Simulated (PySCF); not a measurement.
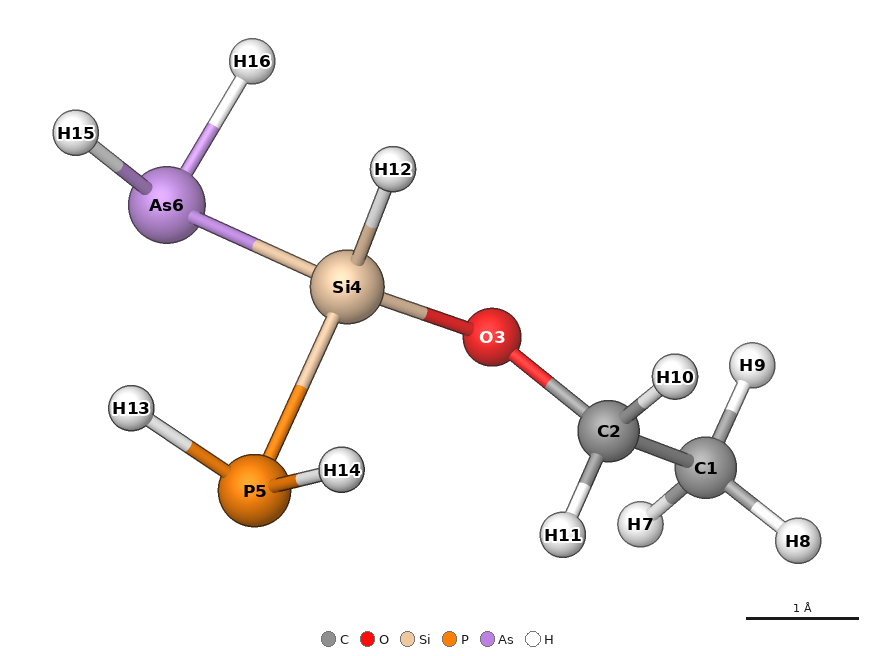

Numbered structure. The geometry was computed by an optimisation with PBE0-D3(BJ)/def2-SVP. No frequency run is at hand to confirm it as a minimum.

Which atoms are bonded, and how long are the bonds?

```csv
bond,length (Å),order
C1–C2,1.510,single
C1–H7,1.100,single
C1–H8,1.100,single
C1–H9,1.100,single
C2–O3,1.408,single
C2–H10,1.107,single
C2–H11,1.108,single
O3–Si4,1.666,single
Si4–P5,2.274,single
Si4–As6,2.360,single
Si4–H12,1.499,single
P5–H13,1.430,single
P5–H14,1.430,single
As6–H15,1.528,single
As6–H16,1.526,single
```

Time and hardware: the PBE0-D3(BJ)/def2-SVP geometry optimisation behind this (16 atoms in its input) took 2.5 min (wall time) on one thread (processor not recorded).
